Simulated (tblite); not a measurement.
**C9H12F3Os− (SMILES C=[CH][Os-]([CH]=C)([CH]=C)([CH]=C)[C](F)(F)F): GFN1-xTB (ALPB benzene, electronic temperature 50 K)**

Aim: the vertical electron affinity of C9H12F3Os− at GFN1-xTB (ALPB benzene, electronic temperature 50 K), from 2 runs. 

The results are computed with tblite 0.8.0.

6 further runs of the same task are left out: 1 that didn't finish, 5 set aside as unsound or not needed.

**1. Starting point**

The species is C9H12F3Os− (25 atoms), meant as a singlet with charge -1. SMILES: `C=[CH][Os-]([CH]=C)([CH]=C)([CH]=C)[C](F)(F)F`. Geometry: a GFN2-xTB relaxation, a rough one for these elements and not checked as a minimum. This is one conformer, not always the lowest.

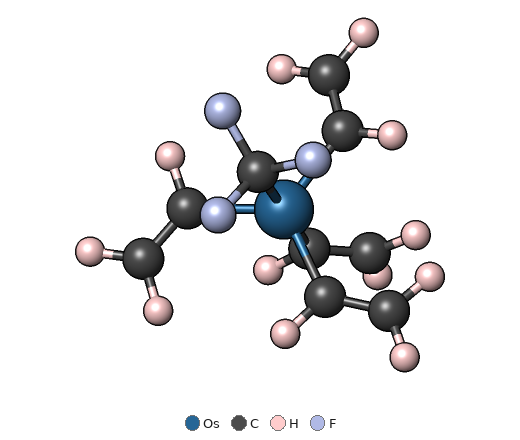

Viewed from a chosen angle; osmium blue, carbon dark grey, hydrogen pink, fluorine light blue.

**2. A single-point energy at GFN1-xTB (ALPB benzene, electronic temperature 50 K)**

script.py reads:

```python
import json
import numpy as np
from ase import Atom, Atoms
from tblite.ase import TBLite
from ase.units import Debye

mol = Atoms([
    Atom("Os", (-0.254260, -0.040980, 0.225700)),
    Atom("C", (0.798240, 0.064830, -1.579390)),
    Atom("C", (2.090560, 0.296090, -1.786130)),
    Atom("H", (0.235190, -0.103640, -2.509940)),
    Atom("H", (2.789430, 0.471920, -0.979500)),
    Atom("H", (2.543090, 0.322540, -2.776820)),
    Atom("C", (-1.317710, -0.184660, 2.030120)),
    Atom("F", (-0.508120, -0.262040, 3.159510)),
    Atom("F", (-2.110960, -1.320680, 2.155220)),
    Atom("F", (-2.201010, 0.833970, 2.366530)),
    Atom("C", (0.718330, 1.639000, 0.713050)),
    Atom("C", (0.437090, 2.906550, 0.458640)),
    Atom("H", (1.545120, 1.400480, 1.407310)),
    Atom("H", (-0.347440, 3.187940, -0.231180)),
    Atom("H", (0.974410, 3.736040, 0.906220)),
    Atom("C", (0.666600, -1.814590, 0.325430)),
    Atom("C", (1.849670, -2.120340, 0.833450)),
    Atom("H", (-0.028060, -2.627510, 0.045590)),
    Atom("H", (2.572170, -1.357010, 1.090700)),
    Atom("H", (2.178100, -3.139950, 1.006040)),
    Atom("C", (-1.931440, 0.139250, -0.859960)),
    Atom("C", (-2.584850, -0.782940, -1.550040)),
    Atom("H", (-2.381260, 1.141660, -0.743830)),
    Atom("H", (-2.176470, -1.773760, -1.704690)),
    Atom("H", (-3.556430, -0.612160, -2.002060)),
])
start = mol.get_positions()

mol.calc = TBLite(
    method="GFN1-xTB",
    charge=-1,
    max_iterations=100,
    mixer_damping=0.05,
    guess="eeqbc",
    electronic_temperature=50,
    solvation=("alpb", "benzene"),
)
print(f"Energy: {mol.get_potential_energy():.6f} eV")
print(f"Dipole: {np.linalg.norm(mol.get_dipole_moment()) / Debye:.4f} D")
print("Charges:", np.round(mol.get_charges(), 4))
json.dump(dict(energy=mol.get_potential_energy(), forces=mol.get_forces().tolist(), dipole=mol.get_dipole_moment().tolist(), charges=mol.get_charges().tolist(),
               symbols=mol.get_chemical_symbols(), start=start.tolist(), final=mol.positions.tolist()), open("results.json", "w"))
```

Started as:

```sh
python script.py
```

The program printed:

```text
------------------------------------------------------------
  cycle        total energy    energy error   density error
------------------------------------------------------------
      1     -44.24416526750  -4.4678712E+01   6.3587058E-01
      2     -44.27096596387  -2.6800696E-02   6.0281511E-01
      3     -44.10056653942   1.7039942E-01   2.2351087E-01
      4     -44.23164194776  -1.3107541E-01   1.6963080E-01
      5     -44.32526212707  -9.3620179E-02   6.7384348E-02
      6     -44.34109590687  -1.5833780E-02   3.1322673E-02
      7     -44.34548861763  -4.3927108E-03   1.1393725E-02
      8     -44.34587300627  -3.8438864E-04   1.7522114E-03
      9     -44.34585561858   1.7387692E-05   2.3625072E-03
     10     -44.34587867349  -2.3054914E-05   8.0148276E-04
     11     -44.34587987834  -1.2048447E-06   5.1552846E-04
     12     -44.34588117954  -1.3011992E-06   8.4575235E-05
     13     -44.34588119461  -1.5071805E-08   3.5399052E-05
     14     -44.34588119378   8.3259266E-10   3.9456584E-05
     15     -44.34588119271   1.0638814E-09   3.9141489E-05
     16     -44.34588119821  -5.4971068E-09   1.2875073E-05
------------------------------------------------------------

 total:                                   0.048 sec
Energy: -1206.712892 eV
Dipole: 5.0926 D
Charges: [-8.100e-02 -1.087e-01 -1.021e-01  2.000e-04  4.000e-04 -7.400e-03
  4.922e-01 -3.257e-01 -3.258e-01 -3.264e-01 -4.270e-02 -1.139e-01
  4.310e-02  2.250e-02  1.900e-02 -3.770e-02 -1.138e-01  4.210e-02
  2.570e-02  1.960e-02 -5.230e-02 -1.107e-01  4.130e-02  2.320e-02
  1.870e-02]
```

It took 0.24 s on 1 thread of AMD EPYC 7R43 (Zen 3), shared host.

**3. Doublet [C9H12F3Os]2−**

script.py: that of step 2 with these lines changed.

```diff
@@ -1 +1,2 @@
+"""GFN1-xTB single point with ASE"""
 import json
@@ -37,3 +38,4 @@
     method="GFN1-xTB",
-    charge=-1,
+    charge=-2,
+    multiplicity=2,
     max_iterations=100,
@@ -44,3 +46,3 @@
 )
-print(f"Energy: {mol.get_potential_energy():.6f} eV")
+print(f"Potential energy: {mol.get_potential_energy():.6f} eV")
 print(f"Dipole: {np.linalg.norm(mol.get_dipole_moment()) / Debye:.4f} D")
```

Started as:

```sh
python script.py
```

The program printed:

```text
------------------------------------------------------------
  cycle        total energy    energy error   density error
------------------------------------------------------------
      1     -44.48467390921  -4.4919221E+01   6.5406078E-01
      2     -44.50734552610  -2.2671617E-02   6.2004893E-01
      3     -44.36362963251   1.4371589E-01   2.1044748E-01
      4     -44.31273796972   5.0891663E-02   2.2871343E-01
      5     -44.54538062899  -2.3264266E-01   8.2923104E-02
      6     -44.56767449625  -2.2293867E-02   5.1808787E-02
      7     -44.57896599781  -1.1291502E-02   1.1990849E-02
      8     -44.57938037362  -4.1437581E-04   8.7923085E-03
      9     -44.57954045449  -1.6008087E-04   4.3665769E-03
     10     -44.57959208821  -5.1633722E-05   2.8340462E-03
     11     -44.57962552084  -3.3432632E-05   1.1836050E-03
     12     -44.57963087748  -5.3566372E-06   5.3623314E-04
     13     -44.57963043953   4.3795155E-07   5.6855086E-04
     14     -44.57963177521  -1.3356887E-06   1.4236467E-04
     15     -44.57963179071  -1.5496489E-08   1.3020398E-04
     16     -44.57963184223  -5.1515322E-08   3.0369634E-05
     17     -44.57963184434  -2.1164794E-09   9.8885404E-06
------------------------------------------------------------

 total:                                   0.052 sec
Potential energy: -1213.073571 eV
Dipole: 5.3478 D
Charges: [-0.2245 -0.0861 -0.1633 -0.0355 -0.0208 -0.0464  0.4894 -0.3531 -0.3538
 -0.3559 -0.0599 -0.168   0.0054 -0.0132 -0.0312 -0.0845 -0.1604 -0.0148
 -0.0135 -0.038  -0.0629 -0.1626 -0.013  -0.0074 -0.0262]
```

Wall time 0.26 s (1 thread of AMD EPYC 7R43 (Zen 3), shared host).

**4. Summary of results**

Level: GFN1-xTB (ALPB benzene, electronic temperature 50 K).

| quantity | value |
| --- | --- |
| singlet C9H12F3Os−: total energy | -44.34588 Eh |
| singlet C9H12F3Os−: largest force on an atom | 0.862 eV/Å |
| doublet [C9H12F3Os]2−: total energy | -44.57963 Eh |
| doublet [C9H12F3Os]2−: largest force on an atom | 1.888 eV/Å |
| vertical electron affinity (to the doublet dianion) | 6.361 eV |

In words: At fixed nuclei the extra electron is bound by 6.36 eV (147 kcal/mol). The largest force (singlet C9H12F3Os−) is 0.86 eV/Å: the shape isn't a stationary point for this species at this level. A minimal valence basis can't be trusted even for the sign of an electron affinity. No empirical shift is applied, and without it xTB methods put this difference several eV too high. Mulliken charges (singlet C9H12F3Os−) run from -0.33 on F10 to +0.49 on C7.
